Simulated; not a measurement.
B3N2: single-point calculation

B3N2 (P6/mmm, 5 atoms in the cell), computed with DFT, PBE, plane waves, norm-conserving potentials.

The structure was made by a generator, so it may or may not be a known phase. The run did not end well. Figures and captions count atoms from 1; the log counts them from 0 in places.

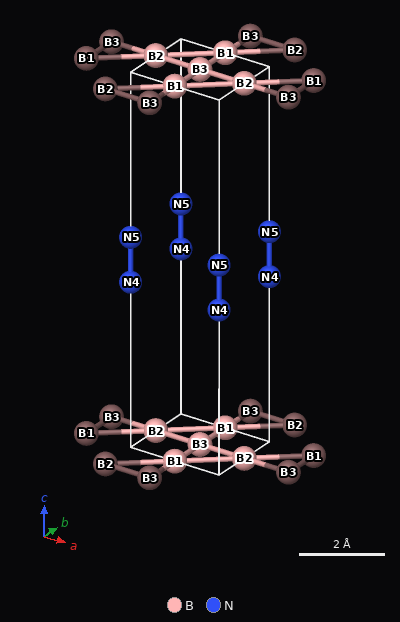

**Figure 1.** The structure as given in the input (ball-and-stick view of the cell of the calculation, seen slightly off an axis; neighbours outside the cell are drawn fainter; atoms are numbered from 1 in the order of the input). An atom can appear more than once, as a periodic image. Near neighbours in the periodic cell (some may lie outside the picture): B has 4 B at 1.67 Å; N has 1 N at 1.10 Å.

**The input**
```yaml
crystal:
  lattice:
    - [3.3361559065, 0.0, 0.0]
    - [-1.6680779532, 2.889195766, 0.0]
    - [0.0, 0.0, 9.2018840875]
  atoms:
    - { symbol: B, position: [0.5, 0.0, 0.0] }
    - { symbol: B, position: [0.0, 0.5, 0.0] }
    - { symbol: B, position: [0.5, 0.5, 0.0] }
    - { symbol: "N", position: [0.0, 0.0, 0.44012493] }
    - { symbol: "N", position: [0.0, 0.0, 0.55987507] }
kpoints:
  mp_grid: { grid: [18, 18, 6] }
hamiltonian:
  xc: pbe
  pseudopotentials: { kind: nc, accuracy: standard }
scf:
  occupations: { method: gaussian, width: 0.1 }
  lower_state_search: "off"
output:
  forces: true
  eigenvalues: true
  stress: true
```

Hardware: 1 thread of Intel Xeon @ 2.50GHz (Skylake/Cascade Lake), 189 GiB of memory available, shared host.

Command:
```bash
dft run input.yaml --threads 1 --pin off --max-ram 2560MiB --backend cpu --events-out ev --progress --plain --runs-dir out
```

**Log**
```
Engine: dft, x86_64-unknown-linux-gnu
Pseudopotentials: kind: nc
Pseudopotential: B, nc, valence charge 3, recommended cutoff 1034.032677 eV (normal), B.nc.paw (PseudoDojo's, or run here from an input of PseudoDojo's; its table is named by hamiltonian.pseudopotentials.accuracy)
Pseudopotential: N, nc, valence charge 5, recommended cutoff 1142.878222 eV (normal), N.nc.paw (PseudoDojo's, or run here from an input of PseudoDojo's; its table is named by hamiltonian.pseudopotentials.accuracy)
Functional definition: PBE
  parameter kappa = 0.804
  parameter beta = 0.06672455060314922
  exchange = pbe_x(kappa = kappa, mu = beta*pi^2/3)
  correlation = pbe_c(beta = beta)
Crystal: 5 atoms, lattice volume = 88.695 Å³
Basis set: ecut = 1142.878222 eV, 7761 PW (Γ), exchange–correlation on 80×80×216 points (8 copies of the dense FFT grid, shifted against one another)
Bands: 15, of which v1, the nominal top of the filled ones, is band 10 counted from 1 (9 counted from 0)
Symmetry: 24 space group operations
Space group: P6/mmm (ITA 191), of the structure as read, at distance tolerance 4.5e-5 Å
k-points: 148 of 1944
Non-local potential: B, projectors of the file, l = 0: 2, l = 1: 2
Non-local potential: N, projectors of the file, l = 0: 2, l = 1: 2
Initial density: superposition of atomic densities (chi_scale 0.1, normalization cell), built separately for each of the 2 bonded fragments (scf.initial_density.interfragment_charge_transfer: auto; true builds it for the cell as a whole; a typed value also counts as a typed key of the start: scf.initial_density.chi_scale says what that changes, if anything)
Initial wavefunctions: pseudopotential atomic-orbital guess
Functional: x = pbe(κ = 0.804, μ = 0.2195149727645171), c = pbe(β = 0.06672455060314922)
SCF iter   1: F=—  HF=-804.309829 eV  |F-HF|=—  |Δ(HF+E_count)|=         —  Δρ=8.66e-2  dr2=5.89e0  ethr=3.10e-3  ⟨swp⟩=7.1  Hψ=16641  notcnv=0
preconditioner: auto → LDOS  [metal: Δε(μ)=0.025 eV  Ē_g=10.359 eV  σ=0.100 eV  W_gap=0.14  n_scr=6 (ndim 8)  ℏωp=16.3 eV  f_vac=0.115  D(μ)=1.22/eV (n_scr^D=4)  β→1.0]
SCF iter   2: F=—  HF=-802.194213 eV  |F-HF|=—  |Δ(HF+E_count)|=    2.12e0  Δρ=3.49e-2  dr2=9.96e-1  ethr=3.10e-3  ⟨swp⟩=5.1  Hψ=7531  notcnv=0  defer=158
SCF iter   3: F=—  HF=-801.868889 eV  |F-HF|=—  |Δ(HF+E_count)|=   3.25e-1  Δρ=1.42e-2  dr2=1.69e-1  ethr=3.10e-3  ⟨swp⟩=3.5  Hψ=5922  notcnv=0  defer=176
SCF iter   4: F=—  HF=-801.805232 eV  |F-HF|=—  |Δ(HF+E_count)|=   6.37e-2  Δρ=5.11e-3  dr2=2.07e-2  ethr=8.87e-4  ⟨swp⟩=3.2  Hψ=5276  notcnv=0  defer=183
SCF iter   5: F=—  HF=-801.797266 eV  |F-HF|=—  |Δ(HF+E_count)|=   7.97e-3  Δρ=9.74e-4  dr2=6.45e-4  ethr=1.09e-4  ⟨swp⟩=2.0  Hψ=3718  notcnv=0  defer=184
SCF iter   6: F=—  HF=-801.797008 eV  |F-HF|=—  |Δ(HF+E_count)|=   2.57e-4  Δρ=1.39e-4  dr2=1.25e-5  ethr=3.40e-6  ⟨swp⟩=2.2  Hψ=3083  notcnv=0  defer=184
SCF iter   7: F=—  HF=-801.797066 eV  |F-HF|=—  |Δ(HF+E_count)|=   5.76e-5  Δρ=2.11e-5  dr2=1.88e-7  ethr=6.60e-8  ⟨swp⟩=2.0  Hψ=3423  notcnv=0  defer=184
```

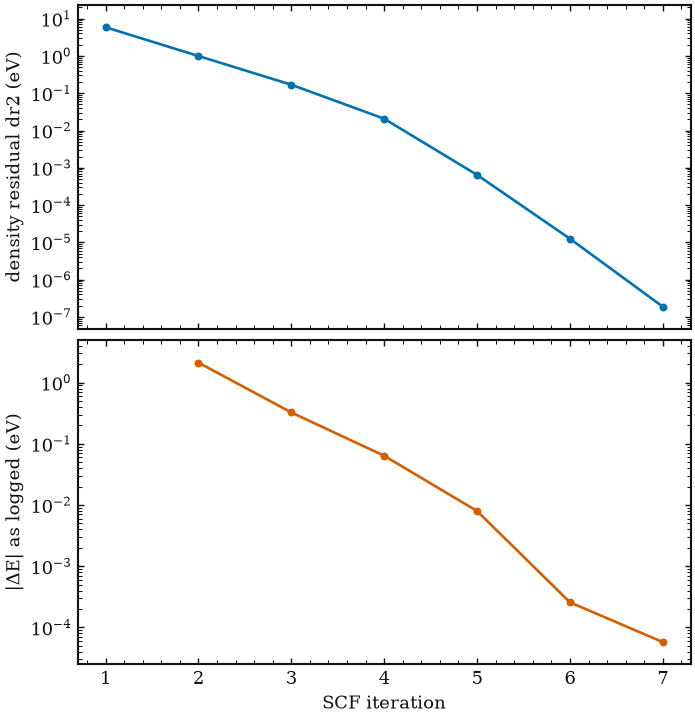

**Figure 2.** Convergence of the self-consistent field: density residual dr2 and size of the energy change against the SCF iteration. The run ended after 7 iterations.

**Outcome**

```json
{"quantity": "outcome", "value": "stopped at the time limit"}
{"quantity": "space group (tolerance 0.01 Å)", "value": "P6/mmm (191)"}
{"quantity": "wall time", "value": "66 s"}
{"quantity": "peak memory", "value": "0.83 GiB"}
```

Settings chosen away from the usual ones: kpoints.mp_grid.grid set to [18, 18, 6] (from [12, 12, 4]); hamiltonian.pseudopotentials set to {"kind": "nc", "accuracy": "standard"}; scf.lower_state_search set to off; basis.ecutwfc removed. The run was cut off by its time limit, so the output is incomplete.
